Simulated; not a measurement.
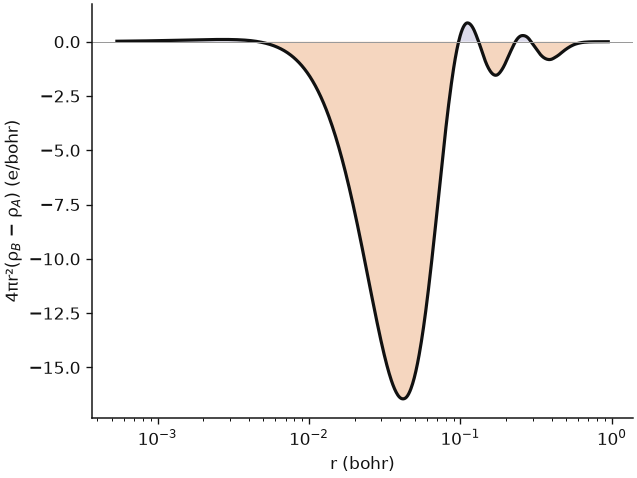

Two charge states of neptunium were computed: Np⁵⁷⁺ in [Kr]; Np⁵⁸⁺ in [He] 2s2 2p5 3s2 3p6 3d10 4s2 4p6 (high spin). The calculation used the in-house radial solver at this level: scalar-relativistic Kohn-Sham, PBE, spin-polarised, spherical densities, finite nucleus.

The plot shows the radial density of run B less that of run A; on the logarithmic r axis, areas aren't charges.

Question: Which run is A and which is B? Where does the charge move?

Answer: A is Np⁵⁷⁺ in [Kr]; B is Np⁵⁸⁺ in [He] 2s2 2p5 3s2 3p6 3d10 4s2 4p6 (high spin). B holds hardly more charge than A anywhere and 1.0 electrons fewer where it is negative (most at r = 0.042 bohr), a net change of −1. The energy of B less that of A is 21.89 keV.

Two timed runs behind this needed 0.18 s of wall time each, on one thread (processor not recorded).
